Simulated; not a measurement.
Nudged elastic band of SiN$_{2}$H$_{8}$O (part 2 of 2)

SiN$_{2}$H$_{8}$O; RKS PBE/6-31G*. It belongs to a series of runs on one base structure; here: band between the two ends.

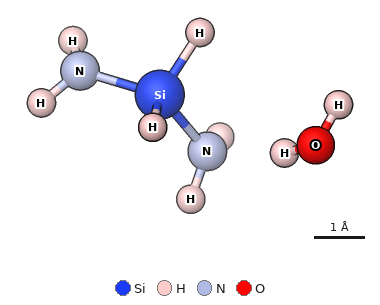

Figure 1. The starting structure (ball-and-stick view, seen at a tilt).

## The last band as extended XYZ, continued
```
12
Properties=species:S:1:pos:R:3:forces:R:3 image=3 energy=-13023.65720
Si   -0.2635   -0.0213   -0.2186   -0.0217   0.0081   0.0113
H     0.1865    0.2954    1.5074    0.0146   0.0042   0.0031
N     1.4475   -0.1773   -0.6382    0.0043  -0.0071  -0.0019
H     1.9411   -0.9807   -0.2384   -0.0017  -0.0011  -0.0005
H     2.0076    0.6604   -0.4578   -0.0029   0.0015   0.0020
H    -0.5776    1.3402   -0.7463   -0.0009  -0.0010  -0.0001
N    -0.7806   -1.5560   -0.8558   -0.0010   0.0027   0.0026
H    -1.7735   -1.7577   -0.9678    0.0003  -0.0027  -0.0028
H    -0.2261   -1.9408   -1.6215   -0.0011  -0.0001  -0.0015
O    -1.8864    0.0292    0.9057    0.0473  -0.0026  -0.0021
H    -2.1292   -0.8886    1.1613   -0.0003   0.0003  -0.0001
H    -0.8199    0.2380    1.5636   -0.0368  -0.0024  -0.0100
12
Properties=species:S:1:pos:R:3:forces:R:3 image=4 energy=-13025.38542
Si   -0.4649   -0.0482   -0.4803   -0.1791  -0.0150  -0.1624
H     0.2960    0.3142    2.1480    0.1289   0.0799   0.4405
N     1.2723   -0.1347   -0.3691   -0.1432   0.0032   0.1480
H     1.7716   -0.9597   -0.0344   -0.1224   0.0078   0.0854
H     1.8449    0.7044   -0.2755   -0.1311   0.0232   0.0554
H    -0.6322    1.3130   -1.0720   -0.0560  -0.0280  -0.2352
N    -0.7948   -1.6195   -1.1220   -0.0401  -0.0417  -0.1672
H    -1.7678   -1.8896   -1.2501   -0.0248  -0.1084  -0.1519
H    -0.1774   -2.0184   -1.8248   -0.0159  -0.0734  -0.1368
O    -1.7756    0.0484    0.6216    0.1469   0.0101  -0.1840
H    -1.9955   -0.8202    1.0193    0.1271   0.0576  -0.0400
H    -0.4510    0.3511    2.0327    0.3097   0.0847   0.3481
12
Properties=species:S:1:pos:R:3:forces:R:3 image=5 energy=-13025.89245
Si   -0.5004   -0.0874   -0.7016   -0.0154  -0.0011  -0.0104
H     0.2431    0.2835    2.9811    0.0020   0.0128   0.0680
N     1.1969   -0.1167   -0.3540   -0.0056  -0.0002  -0.0046
H     1.5920   -0.8820    0.1936   -0.0161   0.0032   0.0144
H     1.6705    0.7619   -0.1432   -0.0143   0.0015   0.0055
H    -0.7010    1.1654   -1.4954   -0.0079  -0.0138  -0.0357
N    -0.7964   -1.6675   -1.3638   -0.0029  -0.0091  -0.0168
H    -1.7511   -1.9311   -1.6075   -0.0043  -0.0020  -0.0256
H    -0.1335   -2.0274   -2.0508   -0.0028  -0.0015  -0.0194
O    -1.6609    0.0982    0.5113    0.0264  -0.0026  -0.0121
H    -1.7946   -0.7303    1.0137    0.0160   0.0110   0.0061
H    -0.2389    0.3742    2.4102    0.0249   0.0019   0.0307
12
Properties=species:S:1:pos:R:3:forces:R:3 image=6 energy=-13025.90844
Si   -0.5291   -0.1035   -0.8025    0.0041  -0.0032  -0.0036
H     0.1385    0.3151    2.5289   -0.0020  -0.0005   0.0075
N     1.0994   -0.1081   -0.2066    0.0057  -0.0011  -0.0044
H     1.4235   -0.8649    0.3961   -0.0014   0.0013   0.0033
H     1.5407    0.7765    0.0440   -0.0010   0.0015   0.0004
H    -0.6196    1.0965   -1.6928   -0.0016  -0.0001  -0.0009
N    -0.7281   -1.7103   -1.4402   -0.0016  -0.0016   0.0003
H    -1.6446   -1.9808   -1.7981   -0.0003   0.0013  -0.0017
H     0.0121   -2.0729   -2.0425    0.0007  -0.0005   0.0013
O    -1.8157    0.1587    0.2489   -0.0054   0.0054   0.0070
H    -1.9429   -0.5773    0.8791    0.0024  -0.0016  -0.0019
H     0.1914    0.3118    3.2793    0.0005  -0.0010  -0.0072
```

The run was set up as follows.

## Input
```yaml
crystal:
  periodic: [false, false, false]
  atoms:
    - { symbol: Si, position_ang: [0.375318, -0.004015, -0.064172] }
    - { symbol: H, position_ang: [0.50242, -0.169935, 1.416571] }
    - { symbol: "N", position_ang: [2.009251, 0.000846, -0.669339] }
    - { symbol: H, position_ang: [2.676785, -0.70466, -0.356917] }
    - { symbol: H, position_ang: [2.196039, 0.272538, -1.634939] }
    - { symbol: H, position_ang: [-0.229998, 1.278381, -0.524858] }
    - { symbol: "N", position_ang: [-0.806507, -1.243595, -0.529621] }
    - { symbol: H, position_ang: [-0.598332, -2.209277, -0.260716] }
    - { symbol: H, position_ang: [-1.118172, -1.232648, -1.505032] }
    - { symbol: O, position_ang: [-2.88532, 0.05479, 1.070986] }
    - { symbol: H, position_ang: [-2.311112, -0.509041, 0.489867] }
    - { symbol: H, position_ang: [-2.684672, -0.292585, 1.961771] }
basis:
  gaussian: { orbitals: "6-31G*" }
hamiltonian:
  xc: pbe
neb:
  order_check: false
  images: 5
  f_tol: 0.05
  max_iterations: 60
  final_atoms:
    - { symbol: Si, position_ang: [-0.5290768, -0.10353811, -0.80250745] }
    - { symbol: H, position_ang: [0.1385104, 0.31511397, 2.52888454] }
    - { symbol: "N", position_ang: [1.09941695, -0.10805454, -0.20657277] }
    - { symbol: H, position_ang: [1.4235075, -0.86489608, 0.39609818] }
    - { symbol: H, position_ang: [1.54065873, 0.776473, 0.04395733] }
    - { symbol: H, position_ang: [-0.61958454, 1.09646959, -1.69281614] }
    - { symbol: "N", position_ang: [-0.72806487, -1.71033546, -1.44019203] }
    - { symbol: H, position_ang: [-1.64462705, -1.98079934, -1.79812063] }
    - { symbol: H, position_ang: [0.01211928, -2.07288651, -2.04251788] }
    - { symbol: O, position_ang: [-1.81568622, 0.15872404, 0.24890253] }
    - { symbol: H, position_ang: [-1.94287677, -0.57729287, 0.87913871] }
    - { symbol: H, position_ang: [0.19140339, 0.3118213, 3.27934662] }
  initial_path:
    images:
      - { positions_ang: [[0.375318, -0.004015, -0.064172], [0.50242, -0.169935, 1.416571], [2.009251, 0.000846, -0.669339], [2.676785, -0.70466, -0.356917], [2.196039, 0.272538, -1.634939], [-0.229998, 1.278381, -0.524858], [-0.806507, -1.243595, -0.529621], [-0.598332, -2.209277, -0.260716], [-1.118172, -1.232648, -1.505032], [-2.88532, 0.05479, 1.070986], [-2.311112, -0.509041, 0.489867], [-2.684672, -0.292585, 1.961771]] }
      - { positions_ang: [[0.25212414, -0.00423268, -0.04003691], [0.33636487, -0.12719198, 1.55033189], [1.91361676, -0.0052373, -0.64517562], [2.52025981, -0.78267754, -0.50329346], [2.20971557, 0.48052136, -1.33994556], [-0.37468456, 1.25437947, -0.50118215], [-0.82854035, -1.31717661, -0.56261018], [-0.87126196, -2.16833525, -0.1621858], [-1.02548666, -1.38610176, -1.55770738], [-2.54807095, 0.03988615, 0.92446639], [-2.34986171, -0.53927655, 0.3422688], [-2.10847497, -0.20375831, 1.88867097]] }
      - { positions_ang: [[0.12893029, -0.00445036, -0.01590181], [0.17030974, -0.08444897, 1.68409279], [1.81798253, -0.0113206, -0.62101225], [2.36373463, -0.86069508, -0.64966992], [2.22339214, 0.68850472, -1.04495212], [-0.51937112, 1.23037794, -0.4775063], [-0.85057371, -1.39075822, -0.59559936], [-1.14419192, -2.1273935, -0.06365561], [-0.93280133, -1.53955552, -1.61038276], [-2.21082191, 0.0249823, 0.77794678], [-2.38861141, -0.56951209, 0.19467061], [-1.53227794, -0.11493163, 1.81557094]] }
      - { positions_ang: [[0.00573643, -0.00466804, 0.00823328], [0.00425461, -0.04170595, 1.81785368], [1.72234829, -0.0174039, -0.59684887], [2.20720944, -0.93871262, -0.79604638], [2.23706871, 0.89648808, -0.74995868], [-0.66405768, 1.20637641, -0.45383045], [-0.87260706, -1.46433983, -0.62858853], [-1.41712187, -2.08645175, 0.03487459], [-0.84011599, -1.69300928, -1.66305813], [-1.87357286, 0.01007845, 0.63142718], [-2.42736112, -0.59974764, 0.04707241], [-0.9560809, -0.02610494, 1.7424709]] }
      - { positions_ang: [[-0.17253465, -0.03762473, -0.26201363], [0.04900654, 0.07723402, 2.05486397], [1.51470451, -0.04762078, -0.46675684], [1.94597546, -0.9141071, -0.39866486], [2.00493205, 0.85648305, -0.48532001], [-0.6492333, 1.16974081, -0.86682568], [-0.82442633, -1.54633838, -0.89912303], [-1.49295693, -2.05123428, -0.57612382], [-0.55603757, -1.81963502, -1.78954472], [-1.85427731, 0.05962698, 0.50391896], [-2.26586634, -0.59226271, 0.32442785], [-0.57358614, 0.08653714, 2.25476281]] }
      - { positions_ang: [[-0.35080572, -0.07058142, -0.53226054], [0.09375847, 0.196174, 2.29187425], [1.30706073, -0.07783766, -0.33666481], [1.68474148, -0.88950159, -0.00128334], [1.77279539, 0.81647803, -0.22068134], [-0.63440892, 1.1331052, -1.27982091], [-0.7762456, -1.62833692, -1.16965753], [-1.56879199, -2.01601681, -1.18712222], [-0.27195915, -1.94626077, -1.9160313], [-1.83498176, 0.10917551, 0.37641075], [-2.10437155, -0.58477779, 0.60178328], [-0.19109137, 0.19917922, 2.76705471]] }
      - { positions_ang: [[-0.5290768, -0.10353811, -0.80250745], [0.1385104, 0.31511397, 2.52888454], [1.09941695, -0.10805454, -0.20657277], [1.4235075, -0.86489608, 0.39609818], [1.54065873, 0.776473, 0.04395733], [-0.61958454, 1.09646959, -1.69281614], [-0.72806487, -1.71033546, -1.44019203], [-1.64462705, -1.98079934, -1.79812063], [0.01211928, -2.07288651, -2.04251788], [-1.81568622, 0.15872404, 0.24890253], [-1.94287677, -0.57729287, 0.87913871], [0.19140339, 0.3118213, 3.27934662]] }
```

Run as:
```bash
dft run input.yaml --threads 1 --pin off --max-ram 2048MiB --backend cpu --events-out ev --progress --plain --runs-dir out
```

## Summary

- outcome: converged
- highest image above the start: 1.477 eV
- highest image above the end: 2.251 eV
- hardware: 1 thread of Arm Neoverse V2, 24 GiB of memory available, shared host
- wall time: 7.6 min
- peak memory: 0.12 GiB

## Notes

Whether the highest image is a saddle point, and of what order, was not checked.
